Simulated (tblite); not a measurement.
# Run report: B2H2F2, polarizability calculation

- system: B2H2F2, SMILES FBBF
- method: GFN2-xTB, R-SCC (tblite 0.8.0)

The geometry comes from this level: GFN2-xTB.

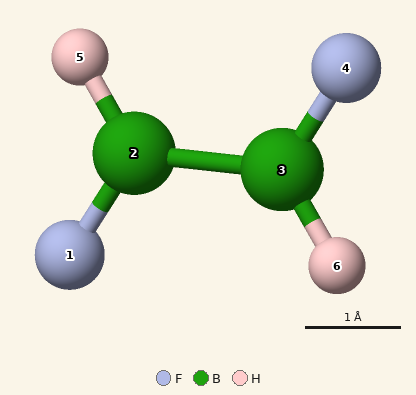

**Figure 1.** The structure as given in the input (ball-and-stick view, seen at a tilt; atoms are numbered from 1 in the order of the input). Bond lengths as drawn: B–B 1.71 Å, B–F 1.32 Å and B–H 1.18 Å.

Input (script.py)
```python
# GFN2-xTB finite-field polarizability
import json
import numpy as np
from tblite.interface import Calculator
from tblite.library import ffi

symbols = ["F", "B", "B", "F", "H", "H"]
numbers = np.array([9, 5, 5, 9, 1, 1])
positions = np.array([  # bohr
    [-2.629932, 1.925291, -1.489104],
    [-0.320498, 1.419562, -0.706153],
    [0.319761, -1.419033, 0.706739],
    [2.624735, -1.916409, 1.507435],
    [1.129716, 3.070446, -1.091600],
    [-1.123782, -3.079857, 1.072703],
])

def dipole(field):
    calculator = Calculator("GFN2-xTB", numbers, positions, charge=0, uhf=0)
    calculator.set("verbosity", 0)
    calculator.set("accuracy", 0.1)
    calculator.add("electric-field", ffi.new("double[3]", list(field)))
    return calculator.singlepoint()

F = 0.002  # field step, atomic units
res = dipole([0.0, 0.0, 0.0])
alpha = np.array([(dipole(F * v).get('dipole') - dipole(-F * v).get('dipole')) / (2 * F) for v in np.eye(3)])
print(f"E = {res.get('energy'):.8f} Eh")
print("polarizability tensor (bohr^3)")
for row in alpha:
    print("".join(f"{v:12.4f}" for v in row))
w = np.linalg.eigvalsh((alpha + alpha.T) / 2)
print("principal values", np.round(w, 3), " isotropic %.3f" % w.mean())
out = {k: np.asarray(res.get(k)).tolist() for k in ("energy", "gradient", "charges", "dipole", "orbital-energies", "orbital-occupations")}
out.update(symbols=symbols, positions=(positions * 0.529177210903).tolist(), alpha=alpha.tolist())
json.dump(out, open("results.json", "w"))
```

Run on 1 thread of Intel Xeon @ 2.50GHz (Skylake/Cascade Lake), 189 GiB of memory available, shared host.

Command:
```bash
python script.py
```

What the program printed
```
E = -13.01171732 Eh
polarizability tensor (bohr^3)
     18.6481     -2.4779      0.5023
     -2.4781     15.4901      1.8528
      0.5030      1.8501     20.3670
principal values [13.613 19.831 21.061]  isotropic 18.168
```

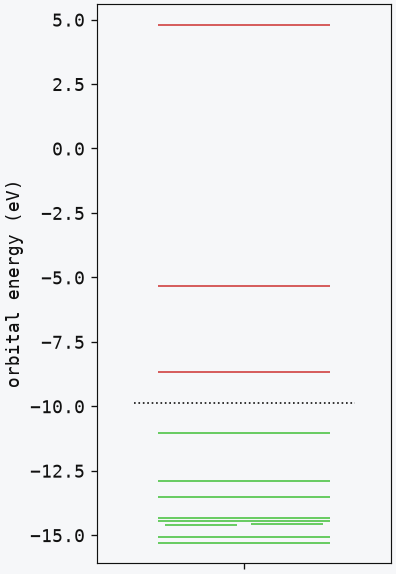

**Figure 2.** Orbital energies near the frontier; the dotted line parts filled from empty levels, and levels within 0.02 eV of each other stand side by side. Highest filled −11.04 eV, lowest empty −8.68 eV, 2.36 eV apart.

Results in brief

| quantity | value |
| --- | --- |
| outcome | converged |
| total energy | −13.011717 hartree |
| basis functions | 18 |
| largest force | 0.008 eV/Å |
| HOMO | −11.04 eV |
| LUMO | −8.68 eV |
| dipole moment | 0.00 D |
| wall time | 0.78 s |
| peak memory | 0.067 GiB |

Notes

Settings chosen away from the usual ones: displacement.
